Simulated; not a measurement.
# Charge states of V_P in InP

A P vacancy (V_P) in InP (F4̄3m), in a supercell of 54 atoms, by r²SCAN. Zero on the horizontal axis is the valence edge.

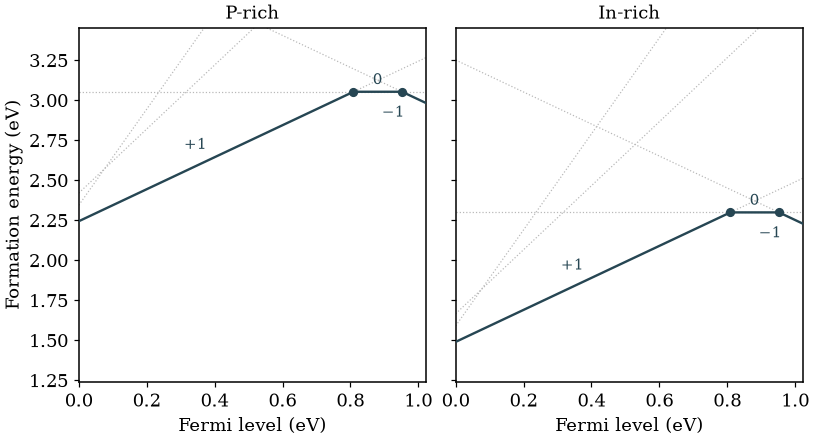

From the valence edge to the conduction edge the lowest charge state goes +1 → 0 → −1. The transition levels are ε(+1/0) = 0.81 eV and ε(0/−1) = 0.95 eV, counted from the valence edge. ε(0/−1) lies so close to a band edge that a cell of 54 atoms can't tell it from a shallow level. ε(+3/+1) lies less than 0.2 eV outside the gap, too little to rule it out inside. Going from P-rich to In-rich conditions lowers all formation energies by 0.75 eV and leaves the transition levels where they are. Dotted lines continue the other charge states. Compounds other than the host aren't considered in these limits. Charge states from +3 to −1 were run. Charged states carry corrections for the periodic images and the potential's zero, of up to 0.58 eV. The gap is 1.02 eV in r²SCAN, as a rule still less than the measured one.

Values given without a source come from calculations.

Measured cost of this study's runs, whether or not they are used above, on shared hosts:

| run | level | formula | atoms | charge | k-mesh | cutoff | hardware | runs | wall time |
| --- | --- | --- | --- | --- | --- | --- | --- | --- | --- |
| cell relaxation | r2SCAN | InP | 2 | 0 | 8×8×8 | 500 eV | 1 × NVIDIA GB200 (shared by up to 2 runs) with 32 threads of Arm Neoverse V2 | 1 | 2.8 s |
| SCF | r2SCAN | InP | 2 | 0 | 8×8×8 | 500 eV | 1 × NVIDIA GB200 (shared by up to 2 runs) with 32 threads of Arm Neoverse V2 | 1 | 1.1 s |
| SCF | r2SCAN | InP | 54 | 0 | 1×1×1 | 500 eV | 1 × NVIDIA GB200 (shared by up to 2 runs) with 32 threads of Arm Neoverse V2 | 2 | 1.4 to 1.6 s each |
| relaxation of atoms | r2SCAN | In27P26 | 53 | -1 to +3 | 2×2×2 | 500 eV | 1 × NVIDIA GB200 (shared by up to 2 runs) with 32 threads of Arm Neoverse V2 | 3 | 10 to 21 s each |
| relaxation of atoms | r2SCAN, spin-polarised | In27P26 | 53 | 0 to +2 | 2×2×2 | 500 eV | 1 × NVIDIA GB200 (shared by up to 2 runs) with 32 threads of Arm Neoverse V2 | 2 | 24 to 26 s each |
| relaxation of atoms | r2SCAN | InP | 2 | 0 | 6×6×6 | 500 eV | 1 × NVIDIA GB200 (shared by up to 2 runs) with 32 threads of Arm Neoverse V2 | 1 | 2 s |
| SCF, from a saved state | r2SCAN | In27P26 | 53 | -1 to +3 | 2×2×2 | 500 eV | 1 × NVIDIA GB200 (shared by up to 2 runs) with 32 threads of Arm Neoverse V2 | 3 | 2.9 to 3.1 s each |
| SCF and fields at the nuclei, from a saved state | r2SCAN, spin-polarised | In27P26 | 53 | 0 to +2 | 2×2×2 | 500 eV | 1 × NVIDIA GB200 (shared by up to 2 runs) with 32 threads of Arm Neoverse V2 | 2 | 7 to 7.1 s each |
| SCF and bands | r2SCAN | InP | 2 | 0 | 6×6×6 | 500 eV | 1 × NVIDIA GB200 (shared by up to 2 runs) with 32 threads of Arm Neoverse V2 | 1 | 1.4 s |
| place-levels (post-processing) | r2SCAN | In27P26 | 53 | 0 | – | – | 32 threads of Arm Neoverse V2 | 1 | 0.23 s |

Each time is that of one step. Some steps read the files of earlier runs, which need not all be listed here.
